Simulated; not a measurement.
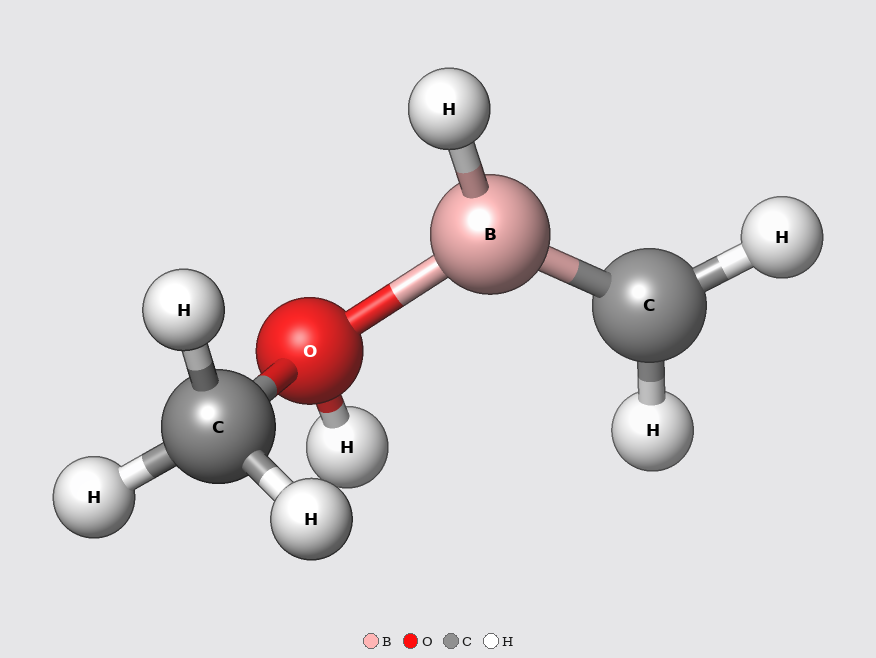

The geometry was computed by an optimisation with PBE0-D4/def2-TZVP. Properties computed with RKS PBE-D4/def2-TZVPP.

Predict the main results.

The species is C2H7BO.
- dispersion correction: −15.0 kJ/mol

The PBE-D4/def2-TZVPP run behind this (11 atoms in its input) took 1.4 s (wall time) on 4 threads of Arm Neoverse V1. The host was shared with other jobs. The program was a development build.
